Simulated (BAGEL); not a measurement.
# singlet CH2FO− at 6 levels

Wanted: a comparison of 6 runs (HF/aug-cc-pVDZ, B3LYP/6-31G*, B3LYP/aug-cc-pVDZ, PBE0/aug-cc-pVDZ, RI-MP2/aug-cc-pVDZ, FCI/STO-3G) of singlet CH2FO−. 

The results are computed with BAGEL 1.2.2.

**1. Starting point**

CH2FO−: 5 atoms, total charge -1, spin state singlet. As SMILES of the parent species, `[O]CF`. The shape is that of a PBE0-D4/def2-TZVP optimisation. That shape belongs to the parent species and isn't relaxed for this state.

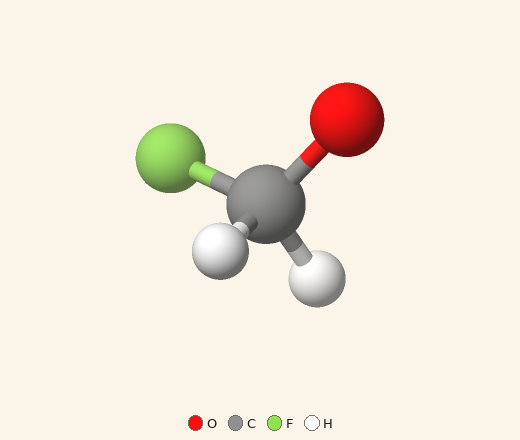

The structure, seen from a chosen angle (oxygen red, carbon grey, fluorine green, hydrogen white).

**2. The energy at HF/aug-cc-pVDZ (density fitting with qzvpp-jkfit) (run 1)**

input.json reads:

```json
{ "bagel": [

{
  "title": "molecule",
  "basis": "aug-cc-pvdz.json",
  "df_basis": "qzvpp-jkfit",
  "angstrom": true,
  "geometry": [
    { "atom": "O", "xyz": [   -1.122700,    0.202700,    0.610000 ] },
    { "atom": "C", "xyz": [   -0.009600,   -0.012300,   -0.033000 ] },
    { "atom": "F", "xyz": [    1.105500,   -0.174700,    0.757200 ] },
    { "atom": "H", "xyz": [   -0.112900,   -0.924800,   -0.655200 ] },
    { "atom": "H", "xyz": [    0.189500,    0.835500,   -0.720300 ] }
  ]
},
{ "title": "hf", "charge": -1 },
{ "title": "print", "file": "orbitals.molden", "orbitals": true }

]}
```

The basis set aug-cc-pVDZ is read from a file made from the Basis Set Exchange's data (not shown).

The run is started by

```sh
$ BAGEL_NUM_THREADS=1 BAGEL input.json > input.out
```

Standard output:

```text
* using 1 threads per process

  ===============================================================
  ===============================================================

  *** Geometry ***

  { "atom" : "O", "xyz" : [     -2.121596,      0.383047,      1.152733 ] },
  { "atom" : "C", "xyz" : [     -0.018141,     -0.023244,     -0.062361 ] },
  { "atom" : "F", "xyz" : [      2.089092,     -0.330135,      1.430901 ] },
  { "atom" : "H", "xyz" : [     -0.213350,     -1.747619,     -1.238149 ] },
  { "atom" : "H", "xyz" : [      0.358103,      1.578866,     -1.361170 ] },

  Number of auxiliary basis functions:      265

  Since a DF basis is specified, we compute 2- and 3-index integrals:
    o Being stored without compression. Storage requirement is 0.016 GB

  Number of basis functions:       87
  Number of electrons      :       25

    * METHOD: MOLECULE                             0.20

  *** RHF ***

  === Nuclear Repulsion ===
    72.1247323169

      * DIIS with orbital gradients will be used.

  === RHF iteration (aug-cc-pvdz.json) ===
      0       -213.02504155          0.02218106           0.04
      1       -213.17194190          0.01913649           0.04
      2       -213.32907482          0.00209438           0.04
      3       -213.33078525          0.00116358           0.03
      4       -213.33146794          0.00020406           0.04
      5       -213.33149820          0.00007656           0.04
      6       -213.33150346          0.00003954           0.04
      7       -213.33150495          0.00000771           0.04
      8       -213.33150500          0.00000401           0.04
      9       -213.33150501          0.00000117           0.04
     10       -213.33150501          0.00000062           0.04
     11       -213.33150501          0.00000023           0.04
     12       -213.33150501          0.00000007           0.03
     13       -213.33150501          0.00000004           0.04
     14       -213.33150501          0.00000001           0.04
     15       -213.33150501          0.00000001           0.03
    * SCF iteration converged.

    * Permanent dipole moment:
           (   -1.155196,     0.221761,     0.626873) a.u.

    * METHOD: HF                                   0.82

    * METHOD: PRINT                                0.01

  ===============================================================
```

Wall time 1.5 s (1 thread of Intel Xeon at 2.50GHz (Skylake/Cascade Lake), shared host); peak memory 0.08 GiB.

**3. A single-point energy at B3LYP/6-31G(d) (density fitting with qzvpp-jkfit, spherical functions) (run 2)**

input.json reads:

```json
{ "bagel": [

{
  "title": "molecule",
  "basis": "6-31gs.json",
  "df_basis": "qzvpp-jkfit",
  "angstrom": true,
  "geometry": [
    { "atom": "O", "xyz": [      -1.122700,       0.202700,       0.610000 ] },
    { "atom": "C", "xyz": [      -0.009600,      -0.012300,      -0.033000 ] },
    { "atom": "F", "xyz": [       1.105500,      -0.174700,       0.757200 ] },
    { "atom": "H", "xyz": [      -0.112900,      -0.924800,      -0.655200 ] },
    { "atom": "H", "xyz": [       0.189500,       0.835500,      -0.720300 ] }
  ]
},

{ "title": "ks", "xc_func": "b3lyp", "charge": -1 },

{ "title": "print", "file": "orbitals.molden", "orbitals": true }

]}
```

The basis set 6-31G* is read from a file made from the Basis Set Exchange's data (not shown).

The run is started by

```sh
$ BAGEL_NUM_THREADS=1 BAGEL input.json > input.out
```

Standard output:

```text
* using 1 threads per process

  ===============================================================
  ===============================================================

  *** Geometry ***

  { "atom" : "O", "xyz" : [     -2.121596,      0.383047,      1.152733 ] },
  { "atom" : "C", "xyz" : [     -0.018141,     -0.023244,     -0.062361 ] },
  { "atom" : "F", "xyz" : [      2.089092,     -0.330135,      1.430901 ] },
  { "atom" : "H", "xyz" : [     -0.213350,     -1.747619,     -1.238149 ] },
  { "atom" : "H", "xyz" : [      0.358103,      1.578866,     -1.361170 ] },

  Number of auxiliary basis functions:      265

  Since a DF basis is specified, we compute 2- and 3-index integrals:
    o Being stored without compression. Storage requirement is 0.004 GB

  Number of basis functions:       46
  Number of electrons      :       25

    * METHOD: MOLECULE                             0.14

  *** Kohn-Sham DFT ***

    * Removing 7703 points whose weight is below 1.00e-10
    * Grid points: 66827

  === Nuclear Repulsion ===
    72.1247323169

       - DIIS with orbital gradients will be used.

  === KS iteration (b3lyp / 6-31gs.json) ===
      0       -195.47562787          0.17497801           0.26
      1       -186.80613102          0.23532429           0.27
      2       -197.58997335          0.19380676           0.22
      3       -213.46872170          0.07082599           0.22
      4       -214.07463786          0.04203560           0.23
      5       -214.31256272          0.01007477           0.25
      6       -214.32228091          0.00669402           0.25
      7       -214.33012815          0.00093895           0.21
      8       -214.33019675          0.00054428           0.22
      9       -214.33024586          0.00002446           0.16
     10       -214.33024595          0.00000658           0.20
     11       -214.33024596          0.00000124           0.23
     12       -214.33024596          0.00000041           0.22
     13       -214.33024596          0.00000042           0.22
     14       -214.33024596          0.00000010           0.20
     15       -214.33024596          0.00000003           0.21
     16       -214.33024596          0.00000000           0.22
    * SCF iteration converged.

    * Permanent dipole moment:
           (   -1.015170,     0.184674,     0.273349) a.u.

    * METHOD: KS                                   4.35

    * METHOD: PRINT                                0.01

  ===============================================================
```

It took 5.1 s on 1 thread of Intel Xeon at 2.50GHz (Skylake/Cascade Lake), shared host; peak memory 0.17 GiB.

Runs 3 to 5 aren't shown in full; the table further down has their settings and results.

**4. The energy at FCI/STO-3G (density fitting with qzvpp-jkfit) (run 6)**

input.json reads:

```json
{ "bagel" : [

{
  "title" : "molecule",
  "basis" : "sto-3g",
  "df_basis" : "qzvpp-jkfit",
  "angstrom" : true,
  "geometry" : [
    { "atom" : "O", "xyz" : [   -1.122700,    0.202700,    0.610000 ] },
    { "atom" : "C", "xyz" : [   -0.009600,   -0.012300,   -0.033000 ] },
    { "atom" : "F", "xyz" : [    1.105500,   -0.174700,    0.757200 ] },
    { "atom" : "H", "xyz" : [   -0.112900,   -0.924800,   -0.655200 ] },
    { "atom" : "H", "xyz" : [    0.189500,    0.835500,   -0.720300 ] }
  ]
},
{ "title" : "hf", "charge" : -1 },
{ "title" : "fci", "nstate" : 1, "charge" : -1, "ncore" : 3 }

]}
```

The run is started by

```sh
$ BAGEL_NUM_THREADS=1 BAGEL input.json > input.out
```

Standard output:

```text
* using 1 threads per process

  ===============================================================
  ===============================================================

  *** Geometry ***

  { "atom" : "O", "xyz" : [     -2.121596,      0.383047,      1.152733 ] },
  { "atom" : "C", "xyz" : [     -0.018141,     -0.023244,     -0.062361 ] },
  { "atom" : "F", "xyz" : [      2.089092,     -0.330135,      1.430901 ] },
  { "atom" : "H", "xyz" : [     -0.213350,     -1.747619,     -1.238149 ] },
  { "atom" : "H", "xyz" : [      0.358103,      1.578866,     -1.361170 ] },

  Number of auxiliary basis functions:      265

  Since a DF basis is specified, we compute 2- and 3-index integrals:
    o Being stored without compression. Storage requirement is 0.001 GB

  Number of basis functions:       17
  Number of electrons      :       25

    * METHOD: MOLECULE                             0.11

  *** RHF ***

  === Nuclear Repulsion ===
    72.1247323169

      * DIIS with orbital gradients will be used.

  === RHF iteration (sto-3g) ===
      0       -210.03281076          0.03917380           0.00
      1       -210.16156038          0.01378896           0.00
      2       -210.17883698          0.00263090           0.00
      3       -210.17990652          0.00058329           0.01
      4       -210.17999019          0.00012488           0.00
      5       -210.17999325          0.00001902           0.01
      6       -210.17999332          0.00000433           0.00
      7       -210.17999333          0.00000075           0.00
      8       -210.17999333          0.00000017           0.00
      9       -210.17999333          0.00000005           0.00
     10       -210.17999333          0.00000002           0.01
     11       -210.17999333          0.00000000           0.00
    * SCF iteration converged.

    * Permanent dipole moment:
           (   -1.099929,     0.197975,     0.240643) a.u.

    * METHOD: HF                                   0.17

  ---------------------------
        FCI calculation
  ---------------------------

  Performs exactly the same way as Knowles & Handy 1984 CPL

  o alpha-beta strings
      length:          2002
  o size of the space
      determinant space:  1002001
      spin-adapted space: 273273

  o single displacement lists (alpha)
      length:         50050
  o single displacement lists (beta)
      length:         50050

     guess   0:   closed 1111111111....       open ..............

  === FCI iteration ===

      0  0      -210.17999333     4.83e-04      5.41
      1  0      -210.28286980     2.06e-04      5.04
      2  0      -210.29607323     9.73e-05      5.41
      3  0      -210.29899938     4.11e-05      4.87
      4  0      -210.29945348     1.81e-05      5.72
      5  0      -210.29954156     7.48e-06      6.08
      6  0      -210.29955447     3.33e-06      5.45
      7  0      -210.29955669     1.28e-06      6.14
      8  0      -210.29955701     5.42e-07      5.71
      9  0      -210.29955707     2.05e-07      5.52
     10  0      -210.29955707     9.21e-08      4.83
     11  0      -210.29955708     4.20e-08      5.09
     12  0      -210.29955708     1.89e-08      4.17
     13  0      -210.29955708     7.08e-09      4.69
     14  0      -210.29955708     2.80e-09      5.24
     15  0      -210.29955708     1.01e-09      5.01
     16  0      -210.29955708     3.83e-10      5.68
     17  0      -210.29955708     1.39e-10      5.75
     18  0 *    -210.29955708     5.11e-11      4.86

     * ci vector, state   0, <S^2> = -0.0000
       2222222222....    -0.9635273898
       2222.222222...     0.0561792365
       22222222.22...     0.0540623769

    * METHOD: FCI                                103.26

  ===============================================================
```

Wall time 1.7 min (1 thread of Intel Xeon at 2.50GHz (Skylake/Cascade Lake), shared host); peak memory 1.9 GiB.

**5. Overview of the runs**

| run | level | frozen core orbitals | number of roots | energy (Eh) | HOMO energy (eV) | LUMO energy (eV) | HOMO–LUMO gap (eV) | wall time |
| --- | --- | --- | --- | --- | --- | --- | --- | --- |
| 1 | HF/aug-cc-pVDZ (density fitting with qzvpp-jkfit) | – | – | -213.331505 | -3.29 | 4.36 | 7.65 | 1.5 s |
| 2 | B3LYP/6-31G* (density fitting with qzvpp-jkfit, spherical functions) | – | – | -214.330246 | 2.19 | 9.54 | 7.36 | 5.1 s |
| 3 | B3LYP/aug-cc-pVDZ (density fitting with qzvpp-jkfit) | – | – | -214.411495 | 0.53 | 3.45 | 2.92 | 9.6 s |
| 4 | PBE0/aug-cc-pVDZ (density fitting with qzvpp-jkfit) | – | – | -214.185138 | 0.38 | 3.61 | 3.23 | 8.7 s |
| 5 | RI-MP2/aug-cc-pVDZ (density fitting with qzvpp-jkfit) | 3 | – | -213.900690 | – | – | – | 1.9 s |
| 6 | FCI/STO-3G (density fitting with qzvpp-jkfit) | 3 | 1 | -210.299557 | – | – | – | 1.7 min |

**6. Outcome**

```
           quantity          value
run 6: total energy  -210.29956 Eh
```

What this shows: Over runs 1, 2, 3, 4 the HOMO–LUMO gap runs from 2.92 eV (B3LYP/aug-cc-pVDZ) to 7.65 eV (HF/aug-cc-pVDZ). Exact exchange widens orbital gaps. The empty levels of an anion lie above zero and hang on the basis. Totals of different functionals can't be ranked against each other. In runs 2, 3, 4 the HOMO lies above zero, so the outermost electron may be held by the basis alone. In run 6 the basis is minimal, so the values are rough. All runs together took 2.2 min, the longest 1.7 min.
